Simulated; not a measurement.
```xyz
7
charge 1, multiplicity 1
O    -0.1794   -0.5375   -0.4326
Ga   -1.4949    0.2121   -1.1536
O     1.7924    0.6198    0.6487
H     0.6167   -0.0711    0.0040
H    -2.7384    0.7336   -1.8351
H     1.9182    0.5166    1.5980
H     2.6603    0.5170    0.2442
```

What structure does this define?

Formula GaH₄O₂⁺. Judged by distances it falls into 2 fragments: GaH2O, H2O. The point group is Cs. Coordination: 2 O bent; 1 Ga linear.

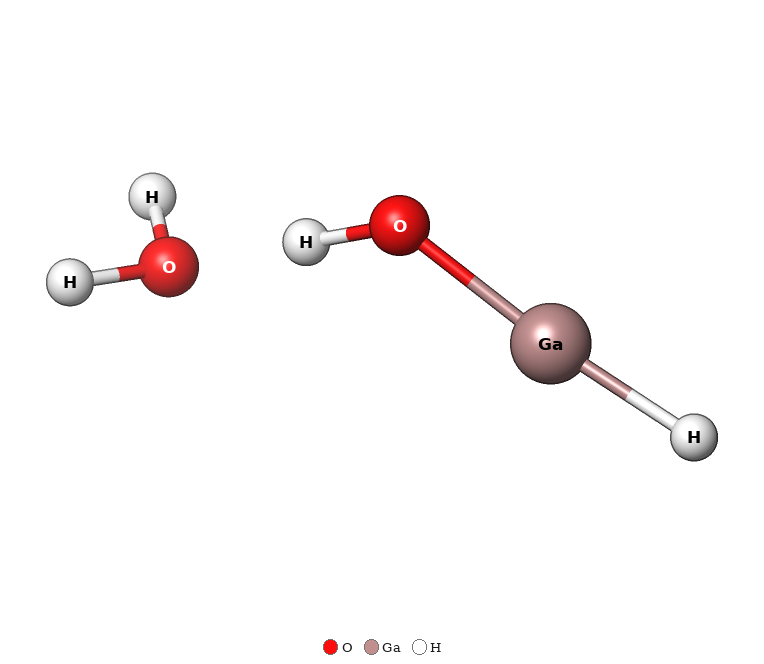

Figure made from data computed with an electronic-structure code.

Run time: the PBE0-D4/def2-TZVPP run behind this (7 atoms in its input) needed 1.8 s of wall time on 2 threads of AMD EPYC 7R43. The host was shared, and the program was a development build.
